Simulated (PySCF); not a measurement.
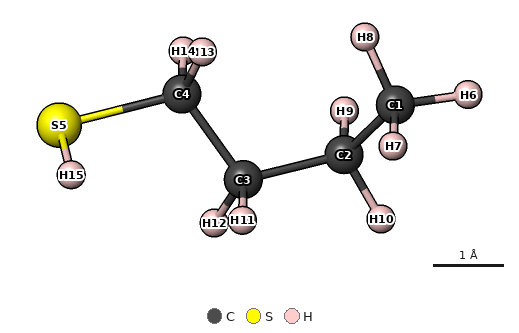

Fig. 1: The structure as given in the input (ball-and-stick view, seen at a tilt; atoms are numbered from 1 in the order of the input). Bond lengths as drawn: C–C 1.52 to 1.53 Å, C–H 1.09 Å, C–S 1.83 Å and H–S 1.33 Å.

# C₄H₁₀S: geometry relaxation

The run: geometry relaxation of C₄H₁₀S. Method and program: PBE0-D3(BJ)/def2-SVP geometry optimisation from a GFN2-xTB Hessian, gas phase (PySCF 2.14.0).

## Input file
```
{"job": {"kind": "geom", "xc": "PBE0", "basis": "def2-SVP", "d3": "d3bj", "grid": 1, "maxiter": 40}, "charge": 0, "multiplicity": 1}
C     -1.780837     0.225245     0.529905
C     -0.987562    -0.584516    -0.489241
C      0.419648    -0.036122    -0.732133
C      1.319456    -0.177030     0.484826
S      3.048015     0.290269     0.115878
H     -2.798687    -0.151512     0.597091
H     -1.823240     1.272023     0.236327
H     -1.332621     0.161095     1.518113
H     -0.917095    -1.621827    -0.154907
H     -1.524130    -0.579427    -1.440540
H      0.354471     1.017812    -1.016072
H      0.874075    -0.578029    -1.564971
H      0.983691     0.438460     1.318222
H      1.377863    -1.216104     0.808655
H      2.782542     1.547652    -0.233067
```

The first line tells a small driver script what to run in PySCF; the rest is the geometry in Å.

Machine: 1 CPU thread, shared host.

Run as:
```bash
OMP_NUM_THREADS=1 python <driver script> task.json out
```

## Log
```
step      E/eV     max force
  0    -15131.52949   0.9560
  1    -15131.57552   0.2017
  2    -15131.57714   0.0629
  3    -15131.57770   0.0352
  4    -15131.57773   0.0104
```

## Trajectory as extended XYZ (Å, eV, eV/Å), 5 frames, from step=0 to step=4
```
15
Properties=species:S:1:pos:R:3:forces:R:3 step=0 energy=-15131.52949
C    -1.7808    0.2252    0.5299    0.2280  -0.4710  -0.4400
C    -0.9876   -0.5845   -0.4892    0.1810   0.6970   0.2160
C     0.4196   -0.0361   -0.7321   -0.3530  -0.5590   0.4930
C     1.3195   -0.1770    0.4848    0.4310   0.4980  -0.6930
S     3.0480    0.2903    0.1159    0.1560  -0.5610   0.2170
H    -2.7987   -0.1515    0.5971   -0.4480  -0.0830   0.1190
H    -1.8232    1.2720    0.2363   -0.0520   0.4710  -0.0660
H    -1.3326    0.1611    1.5181    0.1340   0.0420   0.4600
H    -0.9171   -1.6218   -0.1549   -0.0090  -0.4080   0.0080
H    -1.5241   -0.5794   -1.4405   -0.1830  -0.1120  -0.2980
H     0.3545    1.0178   -1.0161    0.0300   0.3250  -0.1620
H     0.8741   -0.5780   -1.5650    0.2020  -0.0540  -0.2550
H     0.9837    0.4385    1.3182   -0.2020   0.0530   0.3420
H     1.3779   -1.2161    0.8087   -0.0140  -0.3380   0.1860
H     2.7825    1.5477   -0.2331   -0.1000   0.5000  -0.1280
15
Properties=species:S:1:pos:R:3:forces:R:3 step=1 energy=-15131.57552
C    -1.7835    0.2300    0.5358   -0.0420   0.0820   0.0800
C    -0.9990   -0.5734   -0.4878    0.0010  -0.1690  -0.0490
C     0.4194   -0.0735   -0.7465    0.0700   0.1560  -0.0950
C     1.3441   -0.1730    0.4556   -0.0830  -0.0470   0.1720
S     3.0647    0.3198    0.1345   -0.0430   0.1830  -0.0730
H    -2.8152   -0.1433    0.6350    0.0380   0.0070  -0.0130
H    -1.8428    1.2933    0.2457    0.0000  -0.0400   0.0160
H    -1.3270    0.1875    1.5384   -0.0150   0.0010  -0.0400
H    -0.9548   -1.6345   -0.1740   -0.0140   0.0740  -0.0230
H    -1.5465   -0.5705   -1.4469    0.0300  -0.0030   0.0380
H     0.3809    0.9827   -1.0814    0.0020  -0.1010   0.0210
H     0.8726   -0.6383   -1.5789   -0.0310   0.0190   0.0190
H     0.9596    0.4039    1.3146    0.0500  -0.0600  -0.0800
H     1.4210   -1.2228    0.7924    0.0010   0.0840  -0.0160
H     2.8021    1.6201   -0.1584    0.0370  -0.1860   0.0440
15
Properties=species:S:1:pos:R:3:forces:R:3 step=2 energy=-15131.57714
C    -1.7889    0.2138    0.5391   -0.0040   0.0250  -0.0010
C    -0.9947   -0.5723   -0.4943   -0.0170  -0.0250   0.0040
C     0.4201   -0.0540   -0.7400    0.0110   0.0030  -0.0090
C     1.3350   -0.1533    0.4705    0.0160  -0.0590  -0.0150
S     3.0681    0.2867    0.1342   -0.0030  -0.0140  -0.0010
H    -2.8180   -0.1664    0.6262    0.0030  -0.0010   0.0000
H    -1.8518    1.2804    0.2654    0.0010  -0.0210   0.0060
H    -1.3360    0.1572    1.5413   -0.0030  -0.0010  -0.0050
H    -0.9436   -1.6348   -0.1936    0.0010   0.0200  -0.0060
H    -1.5379   -0.5612   -1.4544    0.0050   0.0010   0.0090
H     0.3728    1.0001   -1.0695    0.0040  -0.0010  -0.0020
H     0.8825   -0.6110   -1.5713   -0.0030   0.0020   0.0100
H     0.9691    0.4497    1.3139   -0.0150   0.0220   0.0200
H     1.3859   -1.1956    0.8284   -0.0010   0.0210  -0.0090
H     2.8329    1.5686   -0.2179    0.0050   0.0280  -0.0010
15
Properties=species:S:1:pos:R:3:forces:R:3 step=3 energy=-15131.57770
C    -1.7878    0.2245    0.5362    0.0040  -0.0180  -0.0020
C    -0.9967   -0.5754   -0.4894    0.0070   0.0300  -0.0010
C     0.4192   -0.0620   -0.7436   -0.0120  -0.0190   0.0160
C     1.3400   -0.1661    0.4621    0.0010   0.0290  -0.0200
S     3.0655    0.3024    0.1245    0.0090  -0.0040   0.0020
H    -2.8171   -0.1535    0.6288   -0.0030   0.0010   0.0030
H    -1.8491    1.2870    0.2504   -0.0020   0.0110  -0.0030
H    -1.3338    0.1782    1.5382    0.0010   0.0010   0.0030
H    -0.9471   -1.6333   -0.1773    0.0000  -0.0200   0.0050
H    -1.5413   -0.5734   -1.4482   -0.0040  -0.0010  -0.0050
H     0.3747    0.9917   -1.0727    0.0000   0.0110  -0.0050
H     0.8749   -0.6209   -1.5768    0.0030  -0.0020  -0.0050
H     0.9692    0.4231    1.3141   -0.0010  -0.0010   0.0050
H     1.4056   -1.2108    0.8061    0.0010  -0.0190   0.0070
H     2.8194    1.5966   -0.1744   -0.0040   0.0020   0.0010
15
Properties=species:S:1:pos:R:3:forces:R:3 step=4 energy=-15131.57773
C    -1.7871    0.2256    0.5362   -0.0010  -0.0010   0.0010
C    -0.9974   -0.5754   -0.4893    0.0020   0.0000   0.0000
C     0.4189   -0.0640   -0.7448   -0.0010   0.0030  -0.0010
C     1.3406   -0.1668    0.4602   -0.0010   0.0010   0.0000
S     3.0656    0.3044    0.1237   -0.0020   0.0100  -0.0020
H    -2.8160   -0.1530    0.6320    0.0010   0.0000   0.0000
H    -1.8502    1.2877    0.2482    0.0000   0.0000   0.0000
H    -1.3311    0.1822    1.5375    0.0000   0.0000   0.0000
H    -0.9488   -1.6339   -0.1767    0.0000   0.0000   0.0010
H    -1.5428   -0.5736   -1.4478    0.0000   0.0000  -0.0010
H     0.3753    0.9897   -1.0759    0.0000  -0.0020   0.0010
H     0.8738   -0.6244   -1.5776   -0.0010   0.0010   0.0000
H     0.9689    0.4205    1.3134    0.0010  -0.0020  -0.0010
H     1.4078   -1.2122    0.8037    0.0000   0.0000   0.0000
H     2.8180    1.6012   -0.1645    0.0020  -0.0100   0.0020
```

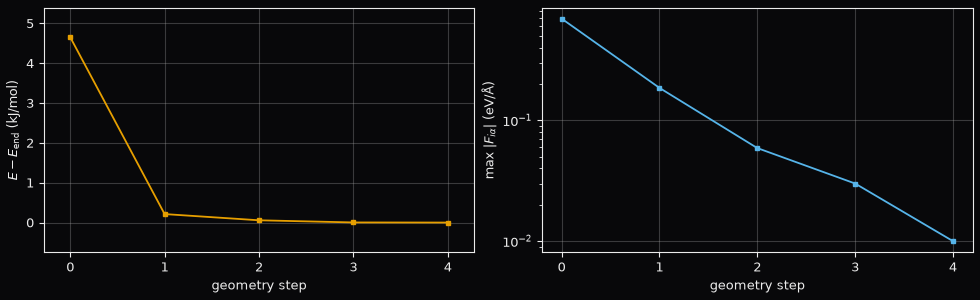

Fig. 2: Progress of the relaxation, step by step (steps are counted from 0).

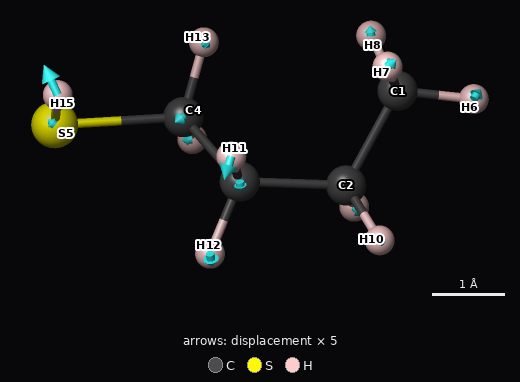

Fig. 3: The starting structure with the displacements as teal arrows, magnified 5 times (ball-and-stick view, seen on its broad side). The two geometries are laid on each other by the best rigid fit. Over 4 geometry steps the energy falls by 4.65 kJ/mol. Largest force component: 0.7 eV/Å at the start, 0.01 eV/Å at the end. H15 moves most after the best rigid fit: 0.094 Å. Largest moves by element: H 0.094 Å, C 0.034 Å, S 0.024 Å. Among the contacts that change: S5–H15 1.332 → 1.351 Å, C1–H6 1.087 → 1.101 Å, C3–H11 1.093 → 1.105 Å, C4–S5 1.828 → 1.820 Å. Among the angles that change: C3–C4–S5 112.0° → 114.2°, H9–C2–H10 107.6° → 105.6°. (Atoms are counted from 1 in the order of the input.)

## Results in brief

```csv
quantity,value
outcome,converged
total energy,−556.075230 hartree
wall time,24 s
peak memory,0.5 GiB
```

Hardware used: one thread of Arm Neoverse V2. The machine was shared with other jobs.
